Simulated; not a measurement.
# A thicker film of CaSe (001) from two thinner ones

In a field along its normal an insulating film takes a dipole p. Written as a length, p/(ε₀AE), it should grow by 1 − 1/ε for each ångström added.

Set-up. Plane waves with PAW datasets (the program's set soft_2), PBEsol; rocksalt films relaxed at a bulk in-plane lattice constant near the measured one, then held in weak fields of both signs with a dipole correction (A is the cell's area, E the outer field).

```
    run  distance between the outer atoms (Å)  p/(ε₀AE) (Å)
3 units                                 5.929         7.842
5 units                                11.794        12.681
8 units                                20.574             ?
```

**Question.** What value belongs in the row marked “?”, and how far can the other rows tell?

Two rows fix a line: slope = (12.681 − 7.842) / (11.794 − 5.929) = 0.8251, intercept 2.9499. That slope means ε = 1/(1 − 0.8251) = 5.72. At 20.574 it gives 0.8251 × 20.574 + 2.9499 = 19.926 Å, beyond the rows fitted. Rounding of the rows alone allows about ±0.004 Å there; two rows can't show whether the line holds.

The run itself gives 19.951 Å: a miss of +0.025 Å, or 0.1 % of the value. The length is met to within 1 %, though ε is more sensitive than the length: the two thickest films give ε = 5.81.

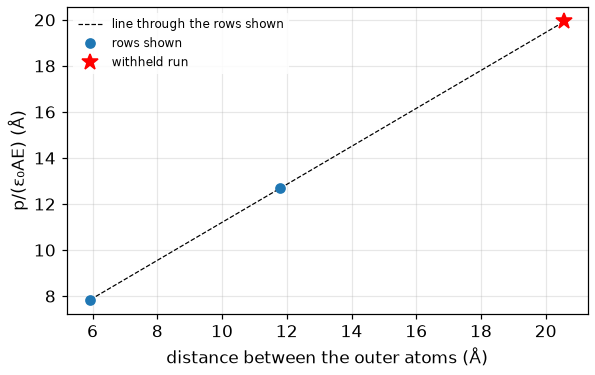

The fit and the withheld run.

Caveats: This is the electronic response alone. A unit is one step of the cut along the normal (a plane, a pair of planes or a cell), and the layers relax along it, away from their bulk spacing where the functional's lattice constant differs from the one held.

Measured cost of this study's runs, whether or not they are used above (PBEsol, CaSe, k-mesh 6×6×1, cutoff 420 eV), all on 4 threads of Arm Neoverse V1, shared host:

| run | atoms | runs | wall time |
| --- | --- | --- | --- |
| relaxation of atoms | 6 | 3 | 17 to 21 s each |
| SCF | 6 | 3 | 7.2 to 8 s each |
| relaxation of atoms | 10 | 3 | 39 to 50 s each |
| SCF | 10 | 3 | 17 to 18 s each |
| relaxation of atoms | 16 | 3 | 1.7 to 2.2 min each |
| SCF and DOS | 16 | 1 | 48 s |
| SCF | 16 | 2 | 48 to 50 s each |

[Logs are printed without paths, hosts, clocks, repeated set-up lines and the standing remarks that a program may print on its own settings, such as how far it seeks lower states.]
